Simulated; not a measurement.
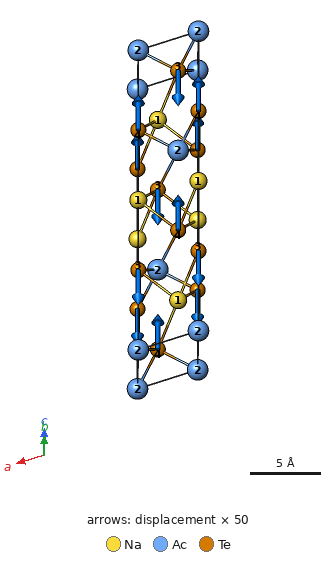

This is a relaxation of a crystal of NaAcTe2 (built on the NaFeO2 type) (coarse preliminary run). The starting structure is drawn; blue arrows show the displacements (the part carried along by the change of the cell is left out), 50 times their true length.

Style: ball-and-stick. Shown: the conventional cell (3 times the calculation's cell), from a free direction. Lengths and directions refer to the drawn axes.

Case: volume 46.951 Å^3/atom.

Method: DFT PBEsol, scalar-relativistic, plane waves, PAW. Set-up: plane-wave cutoff 600 eV; k-point mesh 4 × 4 × 4; occupations gaussian; smearing width 0.05 eV; no spin polarisation; cell relaxed at fixed volume; force threshold 0.04 eV/Å; at most 40 steps.

Which element moves most?

Answer. Tellurium: up to 0.063 Å, against 0.000 Å for actinium.

What did the optimiser do to the structure, and how much energy did it gain?

Answer. Over 1 accepted move (2 points after the start) the energy falls by 4.2 meV per atom. Largest force component: 0.23 eV/Å at the start, 0.019 eV/Å at the end. The pressure goes from −2.98 to −3.49 GPa. The SCF was repeated once at an unchanged geometry on a basis and grid sized afresh for the cell, which shifted the energy by less than 0.05 meV per atom at most. The largest moves relative to the cell, 0.063 Å, are those of Te3 and Te4. Te3 goes along −c. Ac and Na stay in place. The drawn cell changes at constant volume: a = b 4.980 → 4.988 Å (+0.2 %), c 26.230 → 26.144 Å (−0.3 %). Some distances before and after: Na1–Te3 3.884 → 3.840 Å, Ac2–Te3 3.372 → 3.406 Å. The space group stays R-3m (No. 166).

Timing: the PBEsol fixed-volume relaxation behind this (4 atoms in its input) took 11 s of wall time on 4 threads of Arm Neoverse V1, with a peak memory of 1 GiB. The command was `dft run input.yaml --threads 4 --pin off --max-ram 8192MiB --backend cpu --events-out ev --progress --plain --runs-dir out`. The host was shared with other jobs. The program was a development build.
